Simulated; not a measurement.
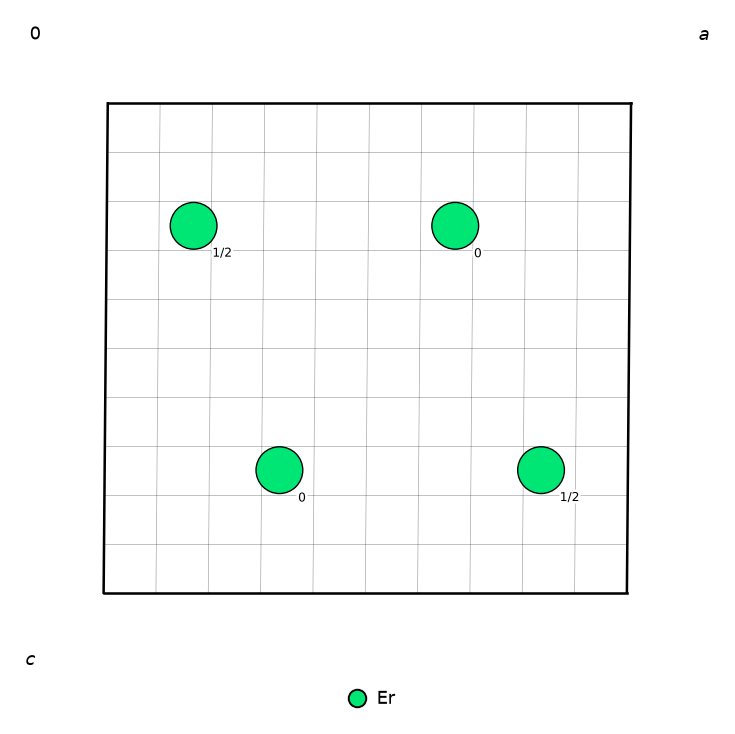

Plan of a unit cell projected along b (c down the page, a across); the numbers are heights as fractions of b, and atoms on the cell's edges are repeated. The grid marks tenths of c and a. Source: the end point of a relaxation at fixed volume with DFT LDA, scalar-relativistic, plane waves, PAW. Symmetry computed with spglib at a tolerance of 0.002 Å; standard conventional cell.

a = 5.897 Å, b = 3.393 Å, c = 5.514 Å, α = 90.00°, β = 90.49°, γ = 90.00°.

> What does the cell contain?

4 Er: Er, Z = 4.

> Which space group?

No. 12, C2/m, C-centred monoclinic.

> Give the independent sites, coordinates to two places.

| atom | site | symmetry | x | y | z |
| --- | --- | --- | --- | --- | --- |
| Er | 4i | m | 0.33 | 0.00 | 0.75 |

Timing: the LDA fixed-volume relaxation behind this (2 atoms in its input) needed 69 s (wall time) on 4 threads (processor not recorded). The program was a development build.
